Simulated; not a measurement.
# blue phosphorene on HfC(111): work function and capacitance, part 2 of 5

Aim: how a film of blue phosphorene changes the work function of HfC(111), and how thick it looks to a field.

Plane-wave DFT, PBEsol-D3(BJ), built-in PAW.

So far, work function, upper face (eV): step 2 (the bare metal) 4.71.

## 3. Film on the metal, relaxed, 9 atoms, units 1

System of this step: 1 unit of blue phosphorene on HfC(111). The cell holds 9 atoms: 4 Hf, 3 C and 2 P. Cell: a = 3.280 Å, b = 3.280 Å, c = 30.379 Å, α = 90.0°, β = 90.0°, γ = 120.0°. Regions: metal, 7 atoms (4 Hf and 3 C); film, 2 atoms (2 P). Vacuum lies along c.

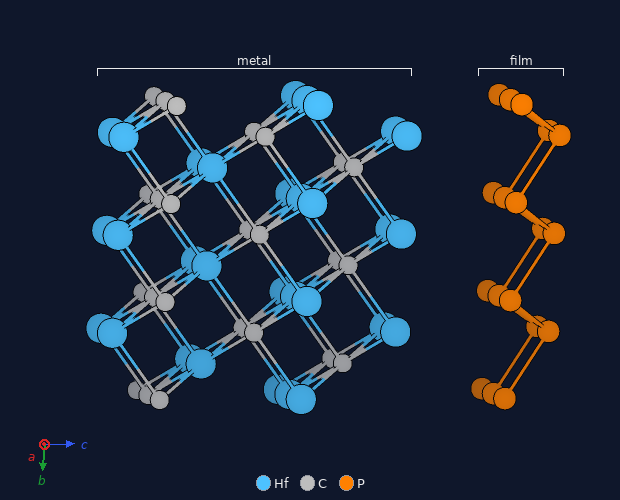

The cell of this step (hafnium blue, carbon light grey, phosphorus orange). Bonds to atoms that aren't drawn are left out. 2×3×1 cells are drawn. Some periodic images of atoms are drawn too.

The structure is relaxed first, because levels and dipoles at a surface follow the positions of the outer atoms.

Contents of input.yaml:

```yaml
crystal:
  lattice:
    - [3.28, 0.0, 0.0]
    - [-1.64, 2.8405633244, 0.0]
    - [0.0, 0.0, 30.3786277622]
  atoms:
    - { symbol: Hf, position: [0.66666667, 0.33333333, 0.2962609131] }
    - { symbol: C, position: [0.0, 0.0, 0.3403633428] }
    - { symbol: Hf, position: [0.33333333, 0.66666667, 0.3844657724] }
    - { symbol: C, position: [0.66666667, 0.33333333, 0.4285682021] }
    - { symbol: Hf, position: [0.0, 0.0, 0.4726706317] }
    - { symbol: C, position: [0.33333333, 0.66666667, 0.5167730614] }
    - { symbol: Hf, position: [0.66666667, 0.33333333, 0.560875491] }
    - { symbol: P, position: [3.3e-09, 0.9999999967, 0.6629209166] }
    - { symbol: P, position: [0.6666666633, 0.3333333367, 0.7037390869] }
kpoints:
  mp_grid: { grid: [12, 12, 1] }
hamiltonian:
  xc: pbesol
  dispersion: d3bj
scf:
  occupations: { method: fermi_dirac, width: 0.1 }
  convergence: { dr2_threshold: 1.0e-09 }
efield:
  axis: 3
  dipole_correction: true
  ramp_position: 0.97
  ramp_width: 0.06
relax:
  f_tol: 0.01
  max_steps: 90
  constraints: [{ sites: [0, 1, 2] }]
output:
  write_potential: true
  write_density: true
  volumetric_format: npy
```

Started as:

```sh
dft run input.yaml --threads 4 --pin off --max-ram 6144MiB --backend cpu --events-out ev --progress --plain --runs-dir out
```

Numbers of over 12 decimals in the logs are rounded to 6 here.

What it wrote:

```text
[...]
Crystal: 9 atoms, lattice volume = 283.039 Å³
Basis set: ecut = 420 eV, 5681 PW (Γ), exchange–correlation on 48×48×432 points (8 copies of the dense FFT grid, shifted against one another)
Bands: 76, of which v1, the nominal top of the filled ones, is band 63 counted from 1 (62 counted from 0)
Symmetry: 6 space group operations
[...]
k-points: 19 of 144 (time reversal used)
[...]
SCF iter   1: F=—  HF=-64618.857769 eV  |F-HF|=—  |Δ(HF+E_count)|=         —  Δρ=6.40e-3  dr2=2.57e0  ethr=1.77e-3  p=0.004 e·Å  D=2.70e-3 V/Å  ΔV_dip=-0.08 eV  dr2_dipole=1.08e-1  V_vac-E_F(+/−)=4.80/4.89 eV  ⟨swp⟩=7.7  Hψ=6415  notcnv=0  defer=5
[...]
SCF iter  12: F=-64618.739105 eV  HF=-64618.739105 eV  |F-HF|=6.11e-10  |Δ(HF+E_count)|=  8.59e-10  Δρ=2.36e-7  dr2=6.13e-10  ethr=1.00e-12  p=0.008 e·Å  D=5.03e-3 V/Å  ΔV_dip=-0.15 eV  dr2_dipole=2.34e-10  V_vac-E_F(+/−)=4.45/4.60 eV  ⟨swp⟩=17.0  Hψ=20088  notcnv=0
WARN: eigensolver did not converge (k=0): 1 band(s) unlocked after 114 sweeps at occupation × residual norm < 1.00e-8 eV (lowest unlocked band 16, counted from 0, weighed at 2.000 electrons; max residual 2.59e-8 eV among the unlocked bands, 4.59e-7 eV over every band, not weighted by occupation; other slots of this pass that fall short are told together in one closing line; warning suppressed for the rest of this close's residual-converged pass)
SCF 1 converged in 12 iterations: F = -64618.739105 eV  dr2 = 6.13e-10
  Residual-converged pass: ⟨swp⟩=6.9  Hψ=2153  notcnv=1  max |occ|·‖R‖ = 5.2e-8 eV (tolerance 1.0e-8 eV)  dr2=6.13e-10  dr2_onsite=1.42e-10  max |Δocc| = 7.9e-14
[...]
relax step   1: F+E_penalty+E_count = -64618.73910527 eV  Δ(F+E_penalty+E_count) = +0.000e0 eV  max|allowed force component| = 1.789e0 eV/Å  Δτ_max = 0.0000 Å  (12 SCF iters, accepted)
[...]
SCF iter  12: F=-64619.106465 eV  HF=-64619.106465 eV  |F-HF|=2.33e-10  |Δ(HF+E_count)|=   3.18e-9  Δρ=1.65e-7  dr2=1.01e-10  ethr=1.00e-12  p=0.009 e·Å  D=5.77e-3 V/Å  ΔV_dip=-0.18 eV  dr2_dipole=4.14e-11  V_vac-E_F(+/−)=4.41/4.59 eV  ⟨swp⟩=17.4  Hψ=17751  notcnv=0
SCF 2 converged in 12 iterations: F = -64619.106465 eV  dr2 = 1.01e-10
[...]
relax step   2: F+E_penalty+E_count = -64619.10646520 eV  Δ(F+E_penalty+E_count) = -3.674e-1 eV  max|allowed force component| = 6.691e-1 eV/Å  Δτ_max = 0.1959 Å  (12 SCF iters, accepted)
SCF iter   1: F=—  HF=-64619.406539 eV  |F-HF|=—  |Δ(HF+E_count)|=         —  Δρ=6.26e-3  dr2=2.16e-1  ethr=1.74e-3  p=0.009 e·Å  D=5.77e-3 V/Å  ΔV_dip=-0.18 eV  dr2_dipole=5.33e-3  V_vac-E_F(+/−)=4.40/4.58 eV  ⟨swp⟩=5.7  Hψ=4471  notcnv=0  defer=19
[...]
SCF iter  13: F=-64619.373139 eV  HF=-64619.373139 eV  |F-HF|=2.04e-10  |Δ(HF+E_count)|=  1.38e-10  Δρ=8.73e-8  dr2=7.58e-11  ethr=1.00e-12  p=0.009 e·Å  D=5.97e-3 V/Å  ΔV_dip=-0.18 eV  dr2_dipole=8.09e-13  V_vac-E_F(+/−)=4.39/4.57 eV  ⟨swp⟩=12.0  Hψ=11149  notcnv=0
SCF 3 converged in 13 iterations: F = -64619.373139 eV  dr2 = 7.58e-11
relax step   3: F+E_penalty+E_count = -64619.37313941 eV  Δ(F+E_penalty+E_count) = -2.667e-1 eV  max|allowed force component| = 8.635e-1 eV/Å  Δτ_max = 0.1956 Å  (13 SCF iters, accepted)
[... from here on, the SCF cycles and remarks between the steps are left out ...]
relax step   4: F+E_penalty+E_count = -64619.66698708 eV  Δ(F+E_penalty+E_count) = -2.938e-1 eV  max|allowed force component| = 1.034e0 eV/Å  Δτ_max = 0.1956 Å  (11 SCF iters, accepted)
relax step   5: F+E_penalty+E_count = -64619.96707648 eV  Δ(F+E_penalty+E_count) = -3.001e-1 eV  max|allowed force component| = 8.486e-1 eV/Å  Δτ_max = 0.1953 Å  (11 SCF iters, accepted)
relax step   6: F+E_penalty+E_count = -64620.23720975 eV  Δ(F+E_penalty+E_count) = -2.701e-1 eV  max|allowed force component| = 6.248e-1 eV/Å  Δτ_max = 0.1913 Å  (10 SCF iters, accepted)
relax step   7: F+E_penalty+E_count = -64620.40942653 eV  Δ(F+E_penalty+E_count) = -1.722e-1 eV  max|allowed force component| = 5.291e-1 eV/Å  Δτ_max = 0.1948 Å  (11 SCF iters, accepted)
relax step   8: F+E_penalty+E_count = -64620.51377925 eV  Δ(F+E_penalty+E_count) = -1.044e-1 eV  max|allowed force component| = 1.888e-1 eV/Å  Δτ_max = 0.2000 Å  (11 SCF iters, accepted)
relax step   9: F+E_penalty+E_count = -64620.53286998 eV  Δ(F+E_penalty+E_count) = -1.909e-2 eV  max|allowed force component| = 3.641e-2 eV/Å  Δτ_max = 0.0993 Å  (11 SCF iters, accepted)
relax step  10: F+E_penalty+E_count = -64620.53321169 eV  Δ(F+E_penalty+E_count) = -3.417e-4 eV  max|allowed force component| = 1.774e-2 eV/Å  Δτ_max = 0.0160 Å  (8 SCF iters, accepted)
SCF iter   1: F=—  HF=-64620.533243 eV  |F-HF|=—  |Δ(HF+E_count)|=         —  Δρ=7.29e-5  dr2=3.04e-5  ethr=2.73e-7  p=0.032 e·Å  D=2.07e-2 V/Å  ΔV_dip=-0.63 eV  dr2_dipole=1.05e-6  V_vac-E_F(+/−)=3.96/4.59 eV  ⟨swp⟩=2.8  Hψ=2783  notcnv=0  defer=35
[...]
SCF iter   6: F=-64620.533237 eV  HF=-64620.533237 eV  |F-HF|=7.86e-10  |Δ(HF+E_count)|=   3.35e-9  Δρ=3.21e-7  dr2=7.85e-10  ethr=1.00e-12  p=0.032 e·Å  D=2.08e-2 V/Å  ΔV_dip=-0.63 eV  dr2_dipole=7.22e-11  V_vac-E_F(+/−)=3.96/4.59 eV  ⟨swp⟩=9.2  Hψ=12843  notcnv=0
SCF 11 converged in 6 iterations: F = -64620.533237 eV  dr2 = 7.85e-10
relax step  11: F+E_penalty+E_count = -64620.53323702 eV  Δ(F+E_penalty+E_count) = -2.532e-5 eV  max|allowed force component| = 4.354e-3 eV/Å  Δτ_max = 0.0019 Å  (6 SCF iters, accepted)
NSCF: frozen V_eff on 19 k-points
[...]
SCF converged after 6 iterations
Free energy (F): -64620.533237 eV
[...]
Internal energy: -64620.405302 eV  (E = F + TS)
E sigma→0 (E₀):  -64620.469269 eV
Entropy (-TS):   -0.127935 eV (-14.215 meV/atom)
Fermi energy:    5.917616 eV
Dipole field:    D = 0.020754 V/Å  (p = 0.032462 e·Å, saw-weighted, corrected)
Work function:   Φ+ = 3.9629 eV   Φ− = 4.5934 eV
[...]
--- Forces (eV/Å), atoms counted from 1 ---
  atom   1  Hf    -0.00000000    -0.00000000     1.93100020
  atom   2  C      0.00000000     0.00000000    -1.59594125
  atom   3  Hf    -0.00000000    -0.00000000    -0.33592704
  atom   4  C     -0.00000000    -0.00000000     0.00085182
  atom   5  Hf     0.00000000     0.00000000    -0.00144908
  atom   6  C     -0.00000000    -0.00000000     0.00177459
  atom   7  Hf     0.00000000     0.00000000    -0.00197198
  atom   8  P     -0.00000000    -0.00000000     0.00435405
  atom   9  P      0.00000000    -0.00000000    -0.00269624
  max |Σ_I F_I| component: 4.91e-6 eV/Å
--- Band table (eV; the first three rows and the last of 19) ---
  k-point 0: bands = [... 59 lower, 4.8724, 4.8724, 5.4076, 6.5007, 6.6389, 6.6389, 7.0995, 7.3584, ... 9 higher]
  k-point 1: bands = [... 59 lower, 4.6039, 4.7824, 5.4020, 6.1882, 6.7257, 6.7450, 6.9512, 7.4655, ... 9 higher]
  k-point 2: bands = [... 59 lower, 4.1470, 4.5766, 5.1831, 5.6200, 6.1812, 6.9643, 6.9894, 7.1518, ... 9 higher]
  k-point 18: bands = [... 59 lower, 3.1559, 3.3682, 4.1591, 5.9208, 6.3673, 7.0921, 8.2626, 8.4581, ... 9 higher]
--- Relaxed structure (11 steps of the walk, 11 accepted, 0 SCFs on fresh bases) ---
  F+E_penalty+E_count = -64620.53323702 eV   max|allowed force component| = 4.354e-3 eV/Å
  atoms:
    - { symbol: Hf, position: [0.666667, 0.333333, 0.296261] }
    - { symbol: C, position: [8.857377894917797e-17, 5.756711986239542e-17, 0.340363] }
    - { symbol: Hf, position: [0.333333, 0.666667, 0.384466] }
    - { symbol: C, position: [0.666667, 0.333333, 0.427383] }
    - { symbol: Hf, position: [8.857377894917866e-17, 5.756711986239621e-17, 0.469281] }
    - { symbol: C, position: [0.333333, 0.666667, 0.514637] }
    - { symbol: Hf, position: [0.666667, 0.333333, 0.553845] }
    - { symbol: P, position: [1.1102230246251565e-16, 1.000000, 0.616434] }
    - { symbol: P, position: [0.666667, 0.333333, 0.655855] }
```

Run time: 2.5 min. Hardware: 4 threads of Arm Neoverse V2, shared host; peak memory 0.97 GiB.

The steps of the relaxation:

| step | energy less that of the first step (eV) | largest force component (eV/Å) |
| --- | --- | --- |
| 1 | 0.0000 | 1.7893 |
| 2 | -0.3674 | 0.6691 |
| 3 | -0.6340 | 0.8635 |
| 4 | -0.9279 | 1.0338 |
| 5 | -1.2280 | 0.8486 |
| 6 | -1.4981 | 0.6248 |
| 7 | -1.6703 | 0.5291 |
| 8 | -1.7747 | 0.1888 |
| 9 | -1.7938 | 0.0364 |
| 10 | -1.7941 | 0.0177 |
| 11 | -1.7941 | 0.0044 |

Forces are held to the 6 operations that the run works with; a distortion that breaks them can't arise in this run.

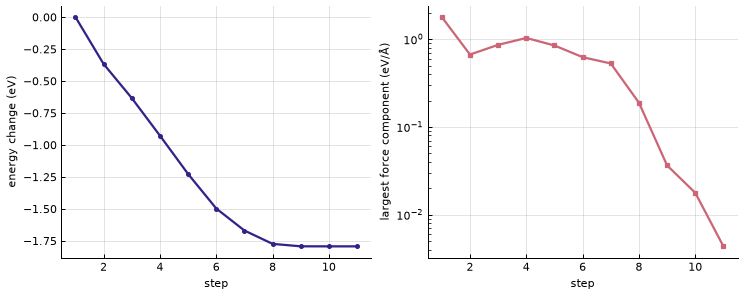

Energy and largest force along the relaxation.

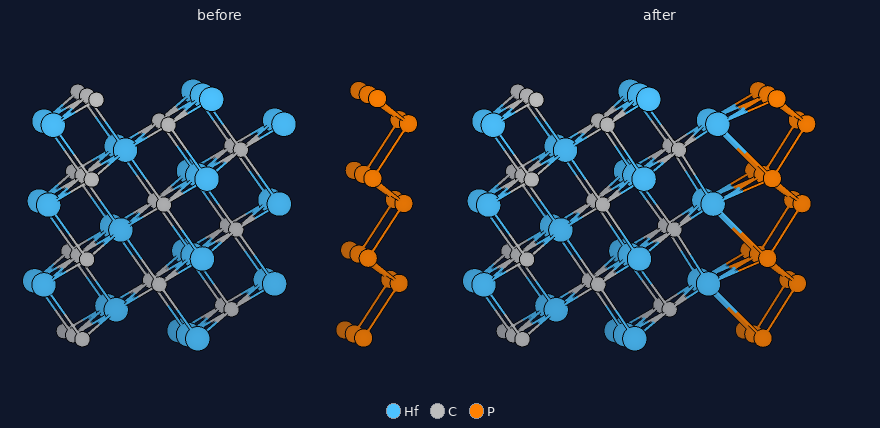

Before and after, at one scale. Bonds to atoms that aren't drawn are left out.

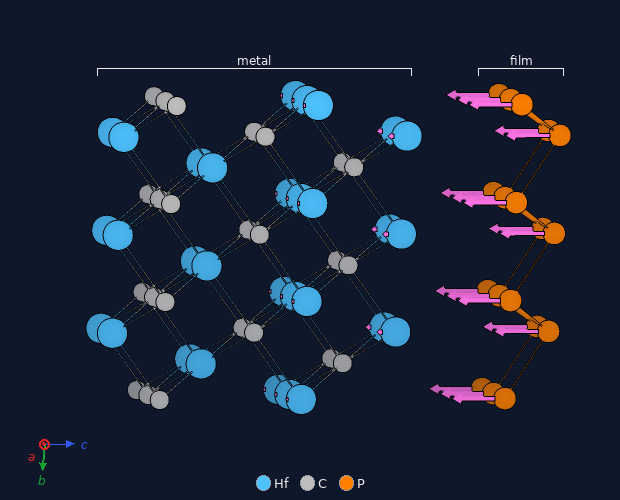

Displacements in the relaxation, scaled; the longest in the cell stands for 1.45 Å. Bonds to atoms that aren't drawn are left out. 2×3×1 cells are drawn. Some periodic images of atoms are drawn too.

The atoms that moved most (Å):

| atom | dx | dy | dz | length |
| --- | --- | --- | --- | --- |
| P9 | 0.000 | 0.000 | -1.455 | 1.455 |
| P8 | 0.000 | 0.000 | -1.412 | 1.412 |
| Hf7 | 0.000 | 0.000 | -0.214 | 0.214 |
| Hf5 | 0.000 | 0.000 | -0.103 | 0.103 |
| C6 | 0.000 | 0.000 | -0.065 | 0.065 |
| C4 | 0.000 | 0.000 | -0.036 | 0.036 |

This step gave:

```yaml
energy_at_zero_smearing: -64620.4693 eV
work_function_upper_face: 3.963 eV
work_function_lower_face: 4.593 eV
dipole_along_the_normal: 0.03246 e·Å
step_between_the_vacuum_levels: -0.6305 eV
```

Running mean over 2.68 and then 4.44 Å of the planar mean; the ramp of the sawtooth is left out. Table of electron's electrostatic potential energy less the Fermi level by z:

| z (Å) | electron's electrostatic potential energy less the Fermi level (eV) |
| --- | --- |
| 4 | 4.54 |
| 6 | 2.74 |
| 8 | -2.82 |
| 10 | -7.86 |
| 12 | -9.00 |
| 14 | -9.28 |
| 16 | -9.50 |
| 18 | -9.72 |
| 20 | -5.75 |
| 22 | 0.627 |
| 24 | 3.85 |
| 26 | 3.96 |

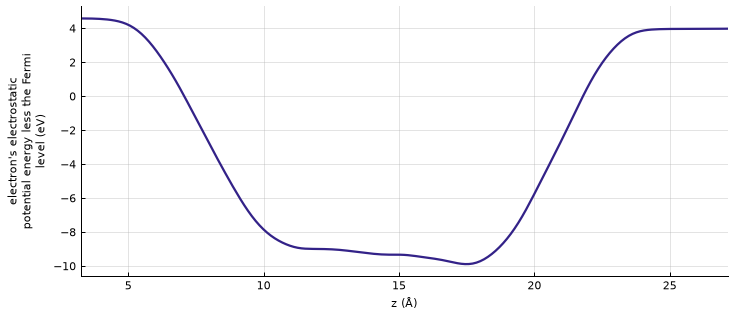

Electron's electrostatic potential energy less the Fermi level, plotted against z.

The relaxation took 11 steps and lowered the energy by 1.8 eV; the largest force on the free atoms ends at 0.0044 eV/Å.

The work function is now 3.96 eV, -0.75 eV from the bare metal.

## 4. Atoms held, 9 atoms, units 1, field 0.1 V/Å

A sawtooth potential applies the field, turning back in the middle of the vacuum. With the dipole correction the typed value is the field outside the slab. The induced dipole is small, so the SCF threshold is tight.

Contents of input.yaml:

```yaml
crystal:
  lattice:
    - [3.28, 0.0, 0.0]
    - [-1.64, 2.8405633244, 0.0]
    - [0.0, 0.0, 30.3786277622]
  atoms:
    - { symbol: Hf, position: [0.6666666667, 0.3333333333, 0.2962609131] }
    - { symbol: C, position: [0.0, 0.0, 0.3403633428] }
    - { symbol: Hf, position: [0.3333333333, 0.6666666667, 0.3844657724] }
    - { symbol: C, position: [0.6666666667, 0.3333333333, 0.4273831628] }
    - { symbol: Hf, position: [0.0, 0.0, 0.4692813585] }
    - { symbol: C, position: [0.3333333333, 0.6666666667, 0.5146372614] }
    - { symbol: Hf, position: [0.6666666667, 0.3333333333, 0.5538448405] }
    - { symbol: P, position: [0.0, 1.0, 0.6164341692] }
    - { symbol: P, position: [0.6666666667, 0.3333333333, 0.6558546636] }
kpoints:
  mp_grid: { grid: [12, 12, 1] }
hamiltonian:
  xc: pbesol
  dispersion: d3bj
scf:
  occupations: { method: fermi_dirac, width: 0.1 }
  convergence: { dr2_threshold: 1.0e-10 }
efield:
  axis: 3
  dipole_correction: true
  ramp_position: 0.97
  ramp_width: 0.06
  amplitude: 0.1
output:
  write_potential: true
  write_density: true
  volumetric_format: npy
```

What it wrote:

```text
[...]
Crystal: 9 atoms, lattice volume = 283.039 Å³
Basis set: ecut = 420 eV, 5681 PW (Γ)
Bands: 76, of which v1, the nominal top of the filled ones, is band 63 counted from 1 (62 counted from 0)
Symmetry: 6 space group operations
[...]
k-points: 19 of 144 (time reversal used)
[...]
SCF iter   1: F=—  HF=-64631.101710 eV  |F-HF|=—  |Δ(HF+E_count)|=         —  Δρ=7.96e-2  dr2=1.11e2  ethr=3.10e-3  p=0.071 e·Å  D=4.57e-2 V/Å  ΔV_dip=-1.39 eV  dr2_dipole=2.24e-1  V_vac-E_F(+/−)=8.01/6.61 eV  ⟨swp⟩=7.9  Hψ=6660  notcnv=0  defer=10
[...]
SCF iter  16: F=-64620.540234 eV  HF=-64620.540234 eV  |F-HF|=1.02e-10  |Δ(HF+E_count)|=  1.09e-10  Δρ=1.09e-7  dr2=2.88e-11  ethr=1.00e-12  p=0.107 e·Å  D=6.83e-2 V/Å  ΔV_dip=-2.08 eV  dr2_dipole=3.11e-12  V_vac-E_F(+/−)=4.72/4.01 eV  ⟨swp⟩=19.0  Hψ=6893  notcnv=0
SCF 1 converged in 16 iterations: F = -64620.540234 eV  dr2 = 2.88e-11
[...]
SCF converged after 16 iterations
Free energy (F): -64620.540234 eV
[...]
Internal energy: -64620.412514 eV  (E = F + TS)
E sigma→0 (E₀):  -64620.476374 eV
Entropy (-TS):   -0.127720 eV (-14.191 meV/atom)
Fermi energy:    5.852650 eV
Dipole field:    D = 0.068317 V/Å  (p = 0.106859 e·Å, saw-weighted, corrected)
Work function:   not extracted (applied field tilts the vacuum); planar V_es + V_field profile in the machine report
[...]
--- Band table (eV; the first three rows and the last of 19) ---
  k-point 0: bands = [... 59 lower, 4.8077, 4.8077, 5.3272, 6.4345, 6.5744, 6.5744, 7.0349, 7.2941, ... 9 higher]
  k-point 1: bands = [... 59 lower, 4.5413, 4.7176, 5.3229, 6.1234, 6.6596, 6.6807, 6.8873, 7.4011, ... 9 higher]
  k-point 2: bands = [... 59 lower, 4.0841, 4.5117, 5.1127, 5.5510, 6.1184, 6.9004, 6.9239, 7.0885, ... 9 higher]
  k-point 18: bands = [... 59 lower, 3.0909, 3.3029, 4.0974, 5.8557, 6.3018, 7.0320, 8.1995, 8.3967, ... 9 higher]
```

It took 23 s on 4 threads; peak memory 1 GiB.

This step gave:

- energy at zero smearing: -64620.4764 eV
- dipole along the normal: 0.1069 e·Å

The dipole is 0.107 e·Å.

## 5. Single point, 9 atoms, units 1, field -0.1 V/Å

input.yaml, as its differences from that of step 4:

```diff
@@ -28,3 +28,3 @@
   ramp_width: 0.06
-  amplitude: 0.1
+  amplitude: -0.1
 output:
```

What it wrote:

```text
[...]
Crystal: 9 atoms, lattice volume = 283.039 Å³
Basis set: ecut = 420 eV, 5681 PW (Γ)
Bands: 76, of which v1, the nominal top of the filled ones, is band 63 counted from 1 (62 counted from 0)
Symmetry: 6 space group operations
[...]
k-points: 19 of 144 (time reversal used)
[...]
SCF iter   1: F=—  HF=-64631.128406 eV  |F-HF|=—  |Δ(HF+E_count)|=         —  Δρ=7.97e-2  dr2=1.11e2  ethr=3.10e-3  p=-0.071 e·Å  D=-4.57e-2 V/Å  ΔV_dip=1.39 eV  dr2_dipole=2.36e-1  V_vac-E_F(+/−)=6.55/7.82 eV  ⟨swp⟩=7.9  Hψ=6653  notcnv=0  defer=8
[...]
SCF iter  16: F=-64620.533736 eV  HF=-64620.533736 eV  |F-HF|=2.04e-10  |Δ(HF+E_count)|=  3.49e-10  Δρ=1.13e-7  dr2=5.15e-11  ethr=1.00e-12  p=-0.042 e·Å  D=-2.68e-2 V/Å  ΔV_dip=0.81 eV  dr2_dipole=5.51e-12  V_vac-E_F(+/−)=3.28/5.12 eV  ⟨swp⟩=18.2  Hψ=6987  notcnv=0
SCF 1 converged in 16 iterations: F = -64620.533736 eV  dr2 = 5.15e-11
[...]
SCF converged after 16 iterations
Free energy (F): -64620.533736 eV
[...]
Internal energy: -64620.405580 eV  (E = F + TS)
E sigma→0 (E₀):  -64620.469658 eV
Entropy (-TS):   -0.128156 eV (-14.240 meV/atom)
Fermi energy:    5.981383 eV
Dipole field:    D = -0.026755 V/Å  (p = -0.041849 e·Å, saw-weighted, corrected)
Work function:   not extracted (applied field tilts the vacuum); planar V_es + V_field profile in the machine report
[...]
--- Band table (eV; the first three rows and the last of 19) ---
  k-point 0: bands = [... 59 lower, 4.9359, 4.9359, 5.4868, 6.5657, 6.7023, 6.7023, 7.1630, 7.4215, ... 9 higher]
  k-point 1: bands = [... 59 lower, 4.6653, 4.8460, 5.4798, 6.2518, 6.7904, 6.8083, 7.0139, 7.5286, ... 9 higher]
  k-point 2: bands = [... 59 lower, 4.2088, 4.6404, 5.2522, 5.6879, 6.2428, 7.0270, 7.0533, 7.2140, ... 9 higher]
  k-point 18: bands = [... 59 lower, 3.2196, 3.4322, 4.2196, 5.9847, 6.4316, 7.1511, 8.3245, 8.5183, ... 9 higher]
```

Elapsed: 23 s, on 4 threads; peak memory 1 GiB.

This step gave:

| Item | Value |
| --- | --- |
| energy at zero smearing | -64620.4697 eV |
| dipole along the normal | -0.04185 e·Å |

The dipole is -0.0418 e·Å.

[end of part 2 of 5]

[Logs are printed without paths, hosts, clocks, repeated set-up lines and the standing remarks that a program may print on its own settings, such as how far it seeks lower states.]

[Hosts, paths, dates, database ids (printed as entryN), source tags and the programs' standing remarks are cut or masked in the printed files.]

[Maps of the electrostatic potential energy from the program leave out the sawtooth potential of an applied field or a dipole correction, so their vacuum need not be flat; planar profiles and work functions include it.]
